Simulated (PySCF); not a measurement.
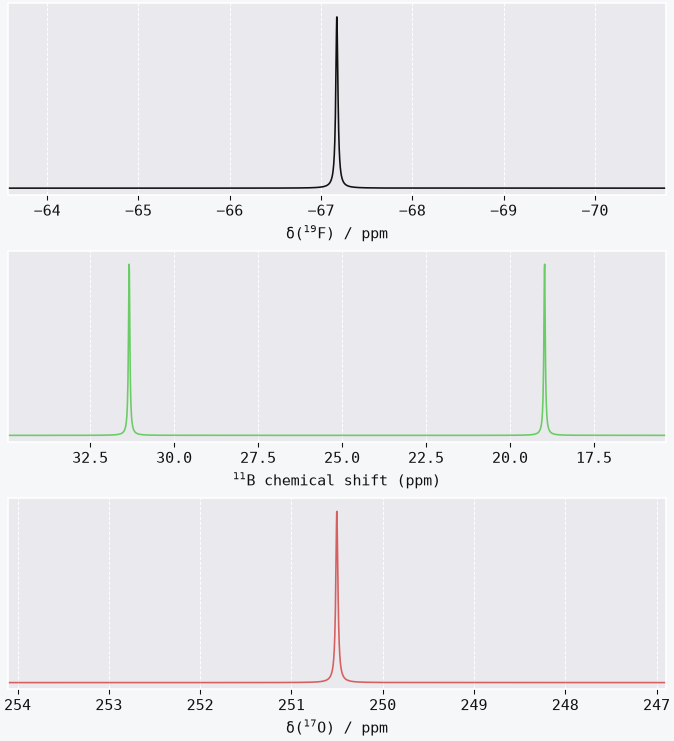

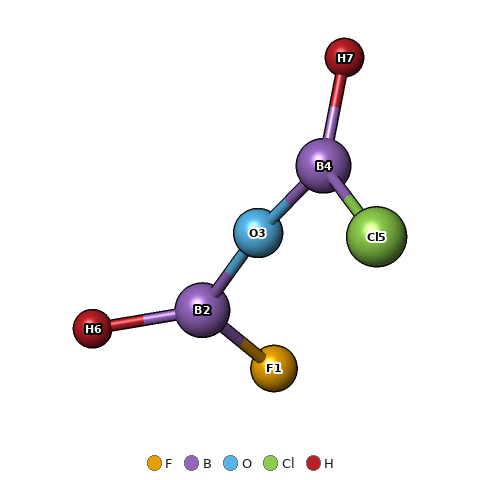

Spectrum and numbered structure of B₂H₂OClF, SMILES FBOBCl. GIAO shifts, PBE0/pcSseg-1, PySCF, at a GFN2-xTB geometry (no frequency check), against CFCl₃ for ¹⁹F, BF₃.OEt₂ for ¹¹B and H₂O for ¹⁷O computed at the same level (¹⁹F: this reference is a hard case for the method, so all values can be off together by tens of ppm, and differences between signals are safer; ¹⁷O: a single water molecule, while the usual scale starts at liquid water and gives values some tens of ppm lower). Gas phase, fully decoupled, line heights follow the number of nuclei, widths are arbitrary (no quadrupolar broadening); values of one conformer, averaged over methyl-type rotors and exact or near symmetry; other conformers aren't averaged in.

> Where does the ¹⁹F line lie?

At −67.2 ppm (F1).

> Which atoms give which ¹¹B line?

```
δ (ppm)  nuclei  atoms
   31.3       1     B4
   19.0       1     B2
```

> Where does the ¹⁷O line lie?

At 250.5 ppm (O3).

Note: the tight-binding geometry is rougher than a DFT one and adds to the error.

The PBE0/pcSseg-1 NMR shielding run behind this (7 atoms in its input) took 17 s of wall time on one thread of Intel Xeon at 2.5 GHz, with a peak memory of 0.43 GiB. The host was shared, so the time is rough.
